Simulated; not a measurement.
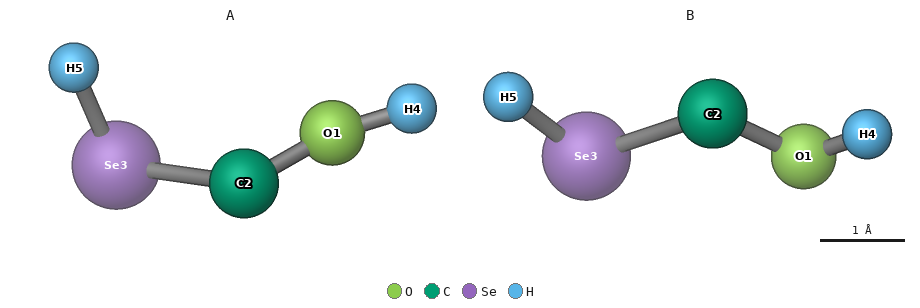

Two geometries of CH2OSe, drawn at one scale. One is the start of a relaxation, the other its converged end. The picture is a ball-and-stick view, seen at a tilt.

Computed with an electronic-structure code, UKS PBE/def2-SVP. Settings: collinear spin; force threshold 0.02 eV/Å; at most 50 steps.

Which of the two is the end point?

Structure B is the relaxed one. The run was meant to prepare an end point of a later path (hydrogen shift) calculation, from a guessed geometry; whether the relaxed structure still is that end point isn't judged here. The energy falls by 2.117 eV in 9 geometry steps. Largest force component: 4.1 eV/Å at the start, 0.0062 eV/Å at the end. The largest move after the best rigid fit is that of C2, 0.84 Å. By element the largest moves are C 0.84 Å, H 0.47 Å, O 0.43 Å, Se 0.16 Å. Near-neighbour distances that change, for instance: O1–C2 1.248 → 1.331 Å, Se3–H5 1.517 → 1.483 Å, C2–Se3 1.898 → 1.924 Å, O1–H4 0.990 → 0.980 Å. Among the angles between lasting bonds that change: C2–O1–H4 159.1° → 105.8°, O1–C2–Se3 118.7° → 106.8°. Among other motions, groups turn about C2–Se3 by about 90°.

Timing: the PBE/def2-SVP relaxation behind this (5 atoms in its input) took 16 s of wall time on 2 threads of Intel Xeon Platinum 8259CL (Skylake/Cascade Lake), with a peak memory of 0.18 GiB. The command was `dft run input.yaml --threads 2 --pin off --max-ram 3072MiB --backend cpu --events-out ev --progress --plain --runs-dir out`. The host was shared, and the program was a development build.
